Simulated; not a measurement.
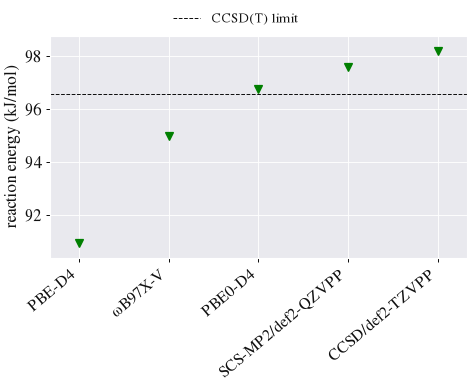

Electronic reaction energy of CH₅FSSi (FC[SiH2]S) → CH₅FSSi (FC([SiH3])S) (SMILES in brackets) at several levels (functionals in def2-TZVPP unless a basis is named), isolated molecules at PBE0-D4 triple-zeta geometries, minima by their frequencies, no zero-point or thermal terms. The line is frozen-core CCSD(T) at the basis limit (MP2 extrapolated from triple and quadruple zeta, plus CCSD(T) less MP2 in a smaller set). The distance of SCS-MP2/def2-QZVPP and CCSD/def2-TZVPP to the limit includes basis error.

Q: Which level comes closest to the line (CCSD(T) limit), and which misses most?

A: Closest PBE0-D4 (96.8 kJ/mol), against 96.6 kJ/mol; farthest PBE-D4 (91.0 kJ/mol).

Q: Give the values.

A:
```csv
level,kJ/mol,less CCSD(T) limit
PBE-D4,91.0,−5.6
ωB97X-V,95.0,−1.6
PBE0-D4,96.8,0.2
SCS-MP2/def2-QZVPP,97.6,1.0
CCSD/def2-TZVPP,98.2,1.6
CCSD(T) limit,96.6,0.0
```

Note: one conformer of each flexible molecule.
